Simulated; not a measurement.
# ZnS(1−x)Se(x) (zinc blende start): ordered cells across the composition range, part 2 of 2

Aim: how do volume, mixing energy and zone-centre response change with x in ZnS(1−x)Se(x) (zinc blende start)?

DFT LDA, scalar-relativistic, plane waves, PAW; PAW set soft_1.

So far, highest mode at the zone centre of this cell (no LO-TO term) (cm⁻¹): step 4 (modes of this member: x = 0) 335. The relaxed cell has a = 5.567 Å (conventional setting).

**6. Relaxation of a member: x = 1**

The relaxation for x = 1 is finished with tight tolerances.

The input, input.yaml:

```yaml
crystal:
  lattice:
    - [5.5672895205, 0.0, 0.0]
    - [0.0, 5.5672895205, 0.0]
    - [0.0, 0.0, 5.5672895205]
  atoms:
    - { symbol: Zn, position: [0.0, 0.0, 0.0] }
    - { symbol: Zn, position: [0.5, 0.5, 0.0] }
    - { symbol: Zn, position: [0.5, 0.0, 0.5] }
    - { symbol: Zn, position: [0.0, 0.5, 0.5] }
    - { symbol: Se, position: [0.25, 0.25, 0.25] }
    - { symbol: Se, position: [0.75, 0.75, 0.25] }
    - { symbol: Se, position: [0.75, 0.25, 0.75] }
    - { symbol: Se, position: [0.25, 0.75, 0.75] }
kpoints:
  mp_grid: { grid: [6, 6, 6] }
hamiltonian:
  xc: lda
  pseudopotentials: { kind: paw, paw: { folder: soft_1 }, xc_functional: pbe }
scf:
  occupations: { method: fixed }
output:
  forces: true
  stress: true
  eigenvalues: true
relax:
  adjacent_minimum: "off"
  f_tol: 0.001
  max_steps: 60
  cell: { stress_tol: 0.01 }
```

Started as:

```
dft run input.yaml --threads 4 --pin off --max-ram 16384MiB --backend cpu --events-out ev --progress --plain --runs-dir out
```

Numbers of over 12 decimals in the logs are rounded to 6 here.

The program printed:

```text
[...]
Crystal: 8 atoms, lattice volume = 172.557 Å³
Basis set: ecut = 420 eV, 3407 PW (Γ)
Bands: 68, of which v1, the nominal top of the filled ones, is band 56 counted from 1 (55 counted from 0)
Symmetry: 96 space group operations
[...]
k-points: 20 of 216 (time reversal used)
[...]
- [0.0, 5.5672895205, 0.0]
    - [0.0, 0.0, 5.5672895205]
  atoms:
    - { symbol: Zn, position: [0.0, 0.0, 0.0] }
    - { symbol: Zn, position: [0.5, 0.5, 0.0] }
    - { symbol: Zn, position: [0.5, 0.0, 0.5] }
    - { symbol: Zn, position: [0.0, 0.5, 0.5] }
    - { symbol: Se, position: [0.25, 0.25, 0.25] }
    - { symbol: Se, position: [0.750000, 0.750000, 0.25] }
    - { symbol: Se, position: [0.750000, 0.25, 0.750000] }
    - { symbol: Se, position: [0.25, 0.750000, 0.750000] }
[key lines of the parts left out:]
SCF converged after 6 iterations
Free energy (F): -34523.445798 eV
Fermi energy:    6.957656 eV
P = ⅓ Tr σ = -0.0010 GPa (-0.010 kbar)
```

Run time: 13 s. Hardware: 4 threads of Arm Neoverse V2, shared host; peak memory 0.69 GiB; 50 s of CPU time.

Little changed from the start: no atom moved by 0.005 Å and no cell edge by 0.1 %.

The forces vanish by symmetry.

**7. Zone-centre modes of the member: x = 1**

The zone-centre modes follow for x = 1, with the response to a field. This cell is a multiple of the primitive cell of the parent lattice, whose zone-edge modes fold onto its centre.

Changes to input.yaml since step 6:

```diff
@@ -22,9 +22,6 @@
 output:
-  forces: true
-  stress: true
   eigenvalues: true
-relax:
-  adjacent_minimum: "off"
-  f_tol: 0.001
-  max_steps: 60
-  cell: { stress_tol: 0.01 }
+phonons:
+  method: dfpt
+  dielectric: true
+  rigid_motions: translations
```

The program printed:

```text
[...]
Crystal: 8 atoms, lattice volume = 172.557 Å³
Basis set: ecut = 420 eV, 3407 PW (Γ), exchange–correlation on 80×80×80 points (8 copies of the dense FFT grid, shifted against one another)
Bands: 68, of which v1, the nominal top of the filled ones, is band 56 counted from 1 (55 counted from 0)
Symmetry: 96 space group operations
k-points: 68 of 216 (irreducible under 2 space group operations, time reversal used)
[...]
optical modes at Γ + LO–TO along q̂ = [1.0000, 0.0000, 0.0000]:
      ω (cm⁻¹)  modes    IR ((D/Å)²/amu)
[...]
optical modes at Γ + LO–TO along q̂ = [0.0000, 1.0000, 0.0000]:
      ω (cm⁻¹)  modes    IR ((D/Å)²/amu)
[...]
optical modes at Γ + LO–TO along q̂ = [0.0000, 0.0000, 1.0000]:
      ω (cm⁻¹)  modes    IR ((D/Å)²/amu)
[...]
205.10      3             0.0000
        217.81      2            20.0086
        223.27      6             0.0000
        252.75      1            10.0043
[key lines of the parts left out:]
SCF converged after 11 iterations
Free energy (F): -34523.445802 eV
Fermi energy:    6.957657 eV
```

Wall time 3 min (4 threads); peak memory 3.5 GiB; 11 min of CPU time.

Without the LO-TO term. Patterns of degenerate modes are one choice out of their space. Modes at Γ, with each element's share of the kinetic energy:

| mode | frequency (cm⁻¹) | Zn % | Se % |
| --- | --- | --- | --- |
| 1 | 0.0 | 45 | 55 |
| 2 | 0.0 | 45 | 55 |
| 3 | 0.0 | 45 | 55 |
| 4 | 69.7 | 60 | 40 |
| 5 | 69.7 | 60 | 40 |
| 6 | 69.7 | 60 | 40 |
| 7 | 69.7 | 60 | 40 |
| 8 | 69.7 | 60 | 40 |
| 9 | 69.7 | 60 | 40 |
| 10 | 199.8 | 0 | 100 |
| 11 | 199.8 | 0 | 100 |
| 12 | 199.8 | 0 | 100 |
| 13 | 205.1 | 100 | 0 |
| 14 | 205.1 | 100 | 0 |
| 15 | 205.1 | 100 | 0 |
| 16 | 217.8 | 55 | 45 |
| 17 | 217.8 | 55 | 45 |
| 18 | 217.8 | 55 | 45 |
| 19 | 223.3 | 40 | 60 |
| 20 | 223.3 | 40 | 60 |
| 21 | 223.3 | 40 | 60 |
| 22 | 223.3 | 40 | 60 |
| 23 | 223.3 | 40 | 60 |
| 24 | 223.3 | 40 | 60 |

Levels of the cell without the LO-TO term. Lines of the infrared spectrum (strongest = 100):

| position (cm⁻¹) | relative intensity |
| --- | --- |
| 70 | 0.0 |
| 200 | 0.0 |
| 205 | 0.0 |
| 218 | 100 |
| 223 | 0.0 |

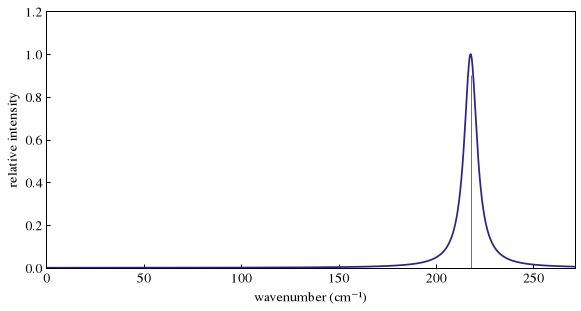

The infrared spectrum, broadened with Lorentzians of width 8 cm⁻¹; bars mark the lines.

Without the field, and with the three translations set apart, the lowest mode of the cell is real, 69.7 cm⁻¹, and the highest lies at 223.3 cm⁻¹.

The log warns of the k mesh: “the force constants stand on the 6×6×6 k-mesh, whose period is 9.37 times the interband length at k = (0.0000, 0.0000, 0.0000), direct gap 1.247 eV, under 14: take them and everything formed from them as unconverged”. So the frequencies of this run count as unconverged too.

**8. First relaxation: x = 0.5**

The cell for x = 0.5 and its atoms are relaxed from a typed start.

System of this step: Zn2SeS. The structure is tetragonal, space group P-4m2 (No. 115). Conventional cell: a = 3.917 Å, b = 3.917 Å, c = 5.540 Å, α = 90.00°, β = 90.00°, γ = 90.00°. S has 4 Zn at 2.40 Å nearest. Nearest to Zn lie 2 S at 2.40 Å and 2 Se at 2.40 Å. Se has 4 Zn at 2.40 Å nearest. Farther neighbours and most contacts between anions are not listed.

The input, input.yaml:

```yaml
crystal:
  lattice:
    - [5.54, 0.0, 0.0]
    - [0.0, 5.54, 0.0]
    - [0.0, 0.0, 5.54]
  atoms:
    - { symbol: S, position: [0.75, 0.25, 0.75] }
    - { symbol: S, position: [0.25, 0.75, 0.75] }
    - { symbol: Zn, position: [0.0, 0.0, 0.0] }
    - { symbol: Zn, position: [0.5, 0.5, 0.0] }
    - { symbol: Zn, position: [0.5, 0.0, 0.5] }
    - { symbol: Zn, position: [0.0, 0.5, 0.5] }
    - { symbol: Se, position: [0.25, 0.25, 0.25] }
    - { symbol: Se, position: [0.75, 0.75, 0.25] }
kpoints:
  mp_grid: { grid: [6, 6, 6] }
hamiltonian:
  xc: lda
  pseudopotentials: { kind: paw, paw: { folder: soft_1 }, xc_functional: pbe }
scf:
  occupations: { method: gaussian, width: 0.02 }
output:
  forces: true
  stress: true
  eigenvalues: true
relax:
  adjacent_minimum: "off"
  f_tol: 0.004
  max_steps: 80
  cell: { stress_tol: 0.04 }
```

The program printed:

```text
[...]
Crystal: 8 atoms, lattice volume = 170.031 Å³
Basis set: ecut = 420 eV, 3287 PW (Γ)
Bands: 56, of which v1, the nominal top of the filled ones, is band 46 counted from 1 (45 counted from 0)
Symmetry: 16 space group operations
[...]
k-points: 40 of 216 (time reversal used)
[...]
- [5.430967, 0, 0]
    - [0, 5.430967, 0]
    - [0, 0, 5.431891]
  atoms:
    - { symbol: S, position: [0.75, 0.25, 0.750000] }
    - { symbol: S, position: [0.25, 0.75, 0.750000] }
    - { symbol: Zn, position: [0, 0, -0.013383] }
    - { symbol: Zn, position: [0.5, 0.5, -0.013383] }
    - { symbol: Zn, position: [0.5, 0, 0.513383] }
    - { symbol: Zn, position: [0, 0.5, 0.513383] }
    - { symbol: Se, position: [0.25, 0.25, 0.25] }
    - { symbol: Se, position: [0.75, 0.75, 0.25] }
[key lines of the parts left out:]
SCF converged after 7 iterations
Free energy (F): -25496.529545 eV
Fermi energy:    7.510821 eV
P = ⅓ Tr σ = -0.0000 GPa (-0.000 kbar)
```

It took 56 s on 4 threads; peak memory 0.74 GiB; 3.6 min of CPU time.

Relaxation path:

| step | energy less that of the first step (eV) | largest force component (eV/Å) | pressure (GPa) | volume (Å³) |
| --- | --- | --- | --- | --- |
| 1 | 0.0000 | 0.6660 | -3.81 | 170.03 |
| 2 | -0.1976 | 0.2762 | -1.44 | 163.49 |
| 3 | -0.2289 | 0.0209 | 0.29 | 159.63 |
| 4 | -0.2293 | 0.0096 | -0.05 | 160.31 |
| 5 | -0.2294 | 0.0009 | 0.00 | 160.22 |
| 6* | -0.2264 | 0.0010 | 0.00 | 160.22 |

Relaxation steps marked * repeat the geometry before them on a plane-wave basis chosen anew for their cell, so energy and pressure can jump there.

Forces are held to the 16 operations that the run works with; a distortion that breaks them can't arise in this run.

| cell as run | before | after | change |
| --- | --- | --- | --- |
| a (Å) | 5.540 | 5.431 | -2.0 % |
| b (Å) | 5.540 | 5.431 | -2.0 % |
| c (Å) | 5.540 | 5.432 | -2.0 % |
| volume (Å³/atom) | 21.25 | 20.03 | -5.8 % |

The atoms that moved most (Å, as changes of fractional coordinates times the final cell):

| atom | dx | dy | dz | length |
| --- | --- | --- | --- | --- |
| Zn6 | 0.000 | 0.000 | 0.073 | 0.073 |
| Zn5 | 0.000 | 0.000 | 0.073 | 0.073 |
| Zn4 | 0.000 | 0.000 | -0.073 | 0.073 |
| Zn3 | 0.000 | 0.000 | -0.073 | 0.073 |

The relaxed structure:

```cif
data_structure
_symmetry_space_group_name_H-M 'P 1'
_symmetry_Int_Tables_number 1
_cell_length_a 5.4310
_cell_length_b 5.4310
_cell_length_c 5.4319
_cell_angle_alpha 90.000
_cell_angle_beta 90.000
_cell_angle_gamma 90.000
_cell_volume 160.22
loop_
_atom_site_label
_atom_site_type_symbol
_atom_site_fract_x
_atom_site_fract_y
_atom_site_fract_z
_atom_site_occupancy
S1 S 0.75000 0.25000 0.75000 1
S2 S 0.25000 0.75000 0.75000 1
Zn3 Zn 0.00000 0.00000 0.98662 1
Zn4 Zn 0.50000 0.50000 0.98662 1
Zn5 Zn 0.50000 0.00000 0.51338 1
Zn6 Zn 0.00000 0.50000 0.51338 1
Se7 Se 0.25000 0.25000 0.25000 1
Se8 Se 0.75000 0.75000 0.25000 1
```

The relaxation ends at 20.03 Å³/atom.

**9. Relaxation of a member: x = 0.5**

The relaxation for x = 0.5 is finished with tight tolerances.

input.yaml, the sections that differ from step 8:

```yaml
crystal:
  lattice:
    - [5.4309667725, 0.0, 0.0]
    - [0.0, 5.4309667725, 0.0]
    - [0.0, 0.0, 5.4318912363]
  atoms:
    - { symbol: S, position: [0.75, 0.25, 0.75] }
    - { symbol: S, position: [0.25, 0.75, 0.75] }
    - { symbol: Zn, position: [0.0, 0.0, -0.0133825962] }
    - { symbol: Zn, position: [0.5, 0.5, -0.0133825962] }
    - { symbol: Zn, position: [0.5, 0.0, 0.5133825962] }
    - { symbol: Zn, position: [0.0, 0.5, 0.5133825962] }
    - { symbol: Se, position: [0.25, 0.25, 0.25] }
    - { symbol: Se, position: [0.75, 0.75, 0.25] }
scf:
  occupations: { method: fixed }
relax:
  adjacent_minimum: "off"
  f_tol: 0.001
  max_steps: 60
  cell: { stress_tol: 0.01 }
# kpoints, hamiltonian, output: as in step 8
```

The program printed:

```text
[...]
Crystal: 8 atoms, lattice volume = 160.216 Å³
Basis set: ecut = 420 eV, 3119 PW (Γ)
Bands: 56, of which v1, the nominal top of the filled ones, is band 46 counted from 1 (45 counted from 0)
Symmetry: 16 space group operations
[...]
k-points: 40 of 216 (time reversal used)
[...]
atoms:
    - { symbol: S, position: [0.750000, 0.250000, 0.750000] }
    - { symbol: S, position: [0.250000, 0.750000, 0.750000] }
    - { symbol: Zn, position: [0.0, 0.0, -0.013383] }
    - { symbol: Zn, position: [0.500000, 0.500000, -0.013383] }
    - { symbol: Zn, position: [0.500000, 0.0, 0.5133825962] }
    - { symbol: Zn, position: [0.0, 0.500000, 0.5133825962] }
    - { symbol: Se, position: [0.250000, 0.250000, 0.250000] }
    - { symbol: Se, position: [0.750000, 0.750000, 0.250000] }
[key lines of the parts left out:]
SCF converged after 7 iterations
Free energy (F): -25496.529545 eV
Fermi energy:    6.724573 eV
P = ⅓ Tr σ = -0.0000 GPa (-0.000 kbar)
```

The job ended after 22 s (4 threads; peak memory 0.71 GiB).

Little changed from the start: no atom moved by 0.005 Å and no cell edge by 0.1 %.

The largest force component left is 0.99 meV/Å.

**10. Modes of this member: x = 0.5**

The zone-centre modes follow for x = 0.5, with the response to a field. This cell is a multiple of the primitive cell of the parent lattice, whose zone-edge modes fold onto its centre.

Changes to input.yaml since step 9:

```diff
@@ -22,9 +22,6 @@
 output:
-  forces: true
-  stress: true
   eigenvalues: true
-relax:
-  adjacent_minimum: "off"
-  f_tol: 0.001
-  max_steps: 60
-  cell: { stress_tol: 0.01 }
+phonons:
+  method: dfpt
+  dielectric: true
+  rigid_motions: translations
```

The program printed:

```text
[...]
Crystal: 8 atoms, lattice volume = 160.216 Å³
Basis set: ecut = 420 eV, 3119 PW (Γ), exchange–correlation on 80×80×80 points (8 copies of the dense FFT grid, shifted against one another)
Bands: 56, of which v1, the nominal top of the filled ones, is band 46 counted from 1 (45 counted from 0)
Symmetry: 16 space group operations
k-points: 112 of 216 (irreducible under 1 space group operation, time reversal used)
[...]
ω (cm⁻¹)  modes    IR ((D/Å)²/amu)
[...]
optical modes at Γ + LO–TO along q̂ = [0.0000, 1.0000, 0.0000]:
      ω (cm⁻¹)  modes    IR ((D/Å)²/amu)
[...]
optical modes at Γ + LO–TO along q̂ = [0.0000, 0.0000, 1.0000]:
      ω (cm⁻¹)  modes    IR ((D/Å)²/amu)
[...]
297.60      2            15.2104
        310.16      1             0.0000
        313.34      2             0.0000
        325.82      1            10.7443
[key lines of the parts left out:]
SCF converged after 13 iterations
Free energy (F): -25496.529548 eV
Fermi energy:    6.724573 eV
```

It took 5.7 min on 4 threads; peak memory 4.3 GiB; 22 min of CPU time.

Without the LO-TO term. Patterns of degenerate modes are one choice out of their space. Modes at Γ, with each element's share of the kinetic energy:

| mode | frequency (cm⁻¹) | S % | Zn % | Se % |
| --- | --- | --- | --- | --- |
| 1 | 0.0 | 13 | 54 | 33 |
| 2 | 0.0 | 13 | 54 | 33 |
| 3 | 0.0 | 13 | 54 | 33 |
| 4 | 75.0 | 0 | 60 | 40 |
| 5 | 79.2 | 6 | 67 | 26 |
| 6 | 79.2 | 6 | 67 | 26 |
| 7 | 80.5 | 11 | 73 | 16 |
| 8 | 80.5 | 11 | 73 | 16 |
| 9 | 85.9 | 18 | 82 | 0 |
| 10 | 208.5 | 0 | 100 | 0 |
| 11 | 210.6 | 0 | 100 | 0 |
| 12 | 213.3 | 0 | 100 | 0 |
| 13 | 220.9 | 1 | 35 | 65 |
| 14 | 223.9 | 1 | 25 | 73 |
| 15 | 223.9 | 1 | 25 | 73 |
| 16 | 226.8 | 0 | 50 | 50 |
| 17 | 226.8 | 0 | 50 | 50 |
| 18 | 232.2 | 0 | 40 | 60 |
| 19 | 296.4 | 86 | 11 | 3 |
| 20 | 297.6 | 75 | 23 | 2 |
| 21 | 297.6 | 75 | 23 | 2 |
| 22 | 310.2 | 82 | 18 | 0 |
| 23 | 313.3 | 92 | 8 | 0 |
| 24 | 313.3 | 92 | 8 | 0 |

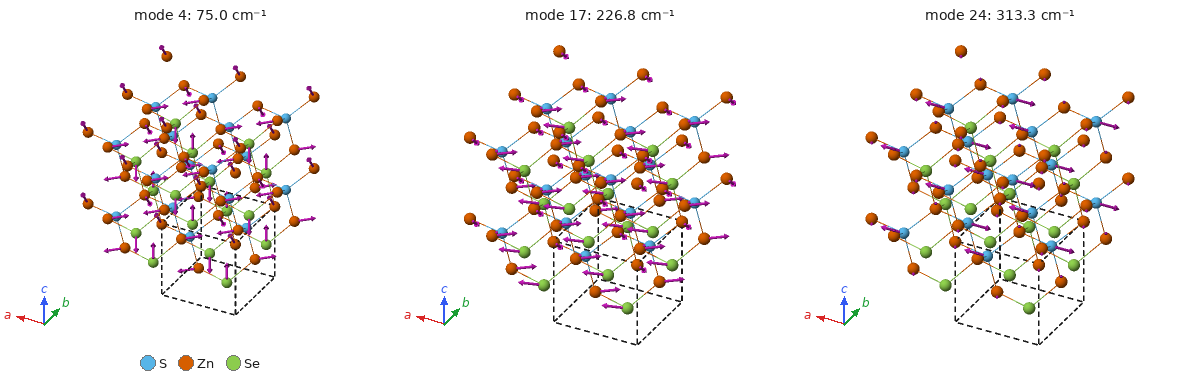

Displacement patterns of modes 4, 17 and 24 at Γ; arrows are exaggerated. Bonds to atoms that aren't drawn are left out. 2×2×2 cells are drawn. Some periodic images of atoms are drawn too.

Levels of the cell without the LO-TO term. Lines of the infrared spectrum (strongest = 100):

| position (cm⁻¹) | relative intensity |
| --- | --- |
| 75 | 0.0 |
| 79 | 0.0 |
| 80 | 0.0 |
| 86 | 0.0 |
| 208 | 0.0 |
| 211 | 0.0 |
| 213 | 0.0 |
| 221 | 36 |
| 224 | 0.0 |
| 227 | 77 |
| 232 | 0.0 |
| 296 | 50 |
| 298 | 100 |
| 310 | 0.0 |
| 313 | 0.0 |

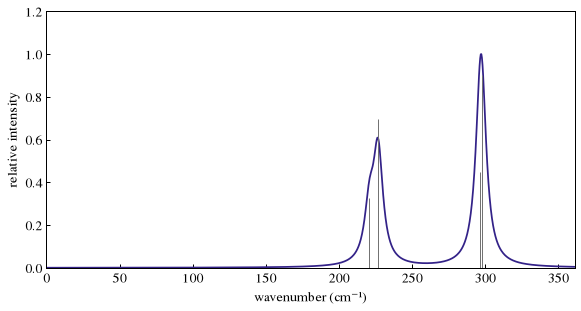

The infrared spectrum, broadened with Lorentzians of width 8 cm⁻¹; bars mark the lines.

Without the field, and with the three translations set apart, the lowest mode of the cell is real, 75.0 cm⁻¹, and the highest lies at 313.3 cm⁻¹.

The log warns of the k mesh: “the force constants stand on the 6×6×6 k-mesh, whose period is 10.60 times the interband length at k = (0.0000, 0.0000, 0.0000), direct gap 1.572 eV, under 14: take them and everything formed from them as unconverged”. So the frequencies of this run count as unconverged too.

**11. The series together**

The members are set side by side, also those not shown above.

One ordering for each x; the mixing energy is counted from the straight line between the two end members. Cells along the composition range:

| x | space group | mixing energy (meV/atom) | volume (Å³/atom) | first cell vector (Å) | third cell vector (Å) | gap on mesh (eV) |
| --- | --- | --- | --- | --- | --- | --- |
| 0 | F-43m | 0 | 18.57 | 5.297 | 5.297 | 2.12 |
| 0.25 | P-43m | 7.68 | 19.29 | 5.364 | 5.364 | 1.815 |
| 0.5 | P-4m2 | 9.83 | 20.03 | 5.431 | 5.432 | 1.572 |
| 0.75 | P-43m | 7.07 | 20.79 | 5.499 | 5.499 | 1.408 |
| 1 | F-43m | 0 | 21.57 | 5.567 | 5.567 | 1.247 |

Levels at the zone centre of the cell, translations apart; modes folded in from the zone edge are among them, so a column need not follow one mode; no LO-TO term but where the field is named. Zone-centre values along the composition range:

| x | lowest level (cm⁻¹) | highest level (cm⁻¹) | IR-weighted mean mode (cm⁻¹) | ε∞ | ε0 | largest Born charge in size, a third of the trace (e) | top mode with the field, highest of q along x, y and z (cm⁻¹) |
| --- | --- | --- | --- | --- | --- | --- | --- |
| 0 | 92.41 | 334.5 | 290.8 | 6.178 | 8.804 | 1.899 | 347.1 |
| 0.25 | 82.91 | 322 | 279.8 | 6.486 | 9.142 | 1.983 | 337.3 |
| 0.5 | 75.01 | 313.3 | 266 | 6.806 | 9.467 | 2.067 | 327.5 |
| 0.75 | 72.37 | 299.8 | 247.1 | 7.162 | 9.813 | 2.151 | 315.8 |
| 1 | 69.74 | 223.3 | 217.8 | 7.52 | 10.13 | 1.969 | 252.8 |

**12. What came out**

```json
{
  "members": "5",
  "highest level (no LO-TO term), x = 0": "334.5 cm⁻¹",
  "highest level (no LO-TO term), x = 1": "223.3 cm⁻¹"
}
```

The volume departs from the straight line between the end members by at most -0.22 %, at x = 0.5. The mixing energy is largest in size at x = 0.5, +9.8 meV/atom, so these ordered cells lie above the separated end members at zero temperature. The gap on the mesh runs between 1.25 and 2.12 eV, at a semilocal level and read in the zone of the supercell. A cell of 8 atoms repeats one ordering, while a real alloy is disordered, so its lines broaden and gaps and mixing energies differ. With the field response the log warns that the k mesh is coarse for the force constants too, so the frequencies are to be taken as unconverged. These are harmonic frequencies at zero temperature: anharmonic shifts, linewidths and thermal expansion are left out. The PAW files were made for PBE; the program adapts parts of them to the functional of the run, but their partial waves stay those of PBE, an approximation that was not tested in this session.

[Logs are printed without paths, hosts, clocks, repeated set-up lines and the standing remarks that a program may print on its own settings, such as how far it seeks lower states.]

[Hosts, paths, dates, database ids (printed as entryN), source tags and the programs' standing remarks are cut or masked in the printed files.]
